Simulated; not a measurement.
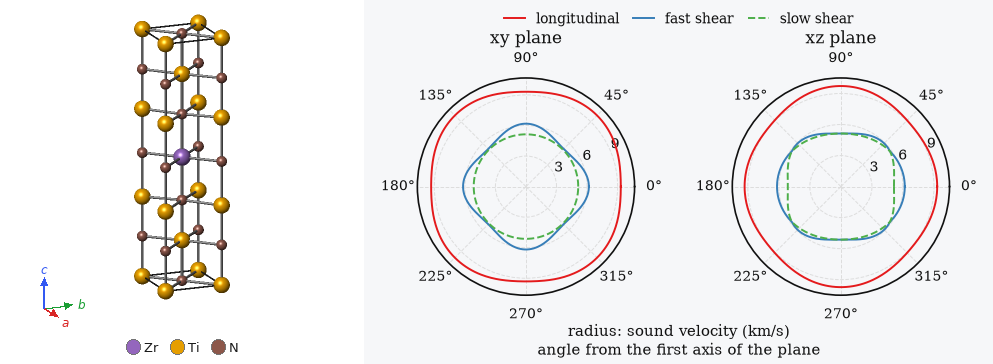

**Figure.** Sound velocities against the direction of travel in the xy and xz planes, from the elastic constants and the density for ZrTi₅N₆, space group P4/mmm (No. 123) (cell built by us, not taken from a database). The cell is drawn beside the plot.

Along x the longitudinal wave runs at 9.31 km/s and the transverse ones at 6.18 and 5.13 km/s; along y the longitudinal wave runs at 9.31 km/s and the transverse ones at 6.18 and 5.13 km/s; along z the longitudinal wave runs at 9.72 km/s and the transverse ones at 5.13 and 5.13 km/s; along x + y they run at 9.87, 5.23 and 5.13 km/s (density 5.68 g/cm³). Over all directions E runs from 380 to 511 GPa, a ratio of 1.34. E is 414 GPa along x, 414 GPa along y and 496 GPa along z, and 412 GPa along the body diagonal x + y + z. The Hill averages are K = 261 GPa and G = 174 GPa, Poisson's ratio 0.23; K/G = 1.50.

Computed with an electronic-structure code: elastic stress-strain coefficients at zero temperature from small strains of the given cell, Voigt order xx yy zz yz xz xy, Cartesian axes of the cell vectors; plane waves with PAW datasets, Γ-centred k mesh. Level: PBE, no spin polarisation.

| setting | value |
| --- | --- |
| wave cutoff | 420 eV |
| k mesh | 12×12×4 |
| occupations | Fermi–Dirac |
| smearing width | 0.15 eV |
| ions | relaxed |
| strain amplitude | 0.005 |

The given structure:
```
CELL_PARAMETERS angstrom
3.06122 0.00000 0.00000
0.00000 3.06122 0.00000
0.00000 0.00000 12.94082
ATOMIC_POSITIONS crystal
Zr 0.50000 0.50000 0.50000
Ti 0.00000 0.00000 0.67773
Ti 0.00000 0.00000 0.32227
Ti 0.50000 0.50000 0.16354
Ti 0.00000 0.00000 0.00000
Ti 0.50000 0.50000 0.83646
N 0.00000 0.00000 0.83766
N 0.50000 0.50000 0.67397
N 0.00000 0.00000 0.50000
N 0.50000 0.50000 0.32603
N 0.00000 0.00000 0.16234
N 0.50000 0.50000 0.00000
```

Limits of the calculation: bands taken in; metal sensitive to the k mesh.

The PBE elastic-constant run behind this (12 atoms in its input) needed 14 min of wall time on 4 threads of Arm Neoverse V1, with a peak memory of 1.6 GiB. Launch command: `dft run input.yaml --threads 4 --pin off --max-ram 8192MiB --backend cpu --events-out ev --progress --plain --runs-dir out`. The host was shared with other jobs. The program was a development build.
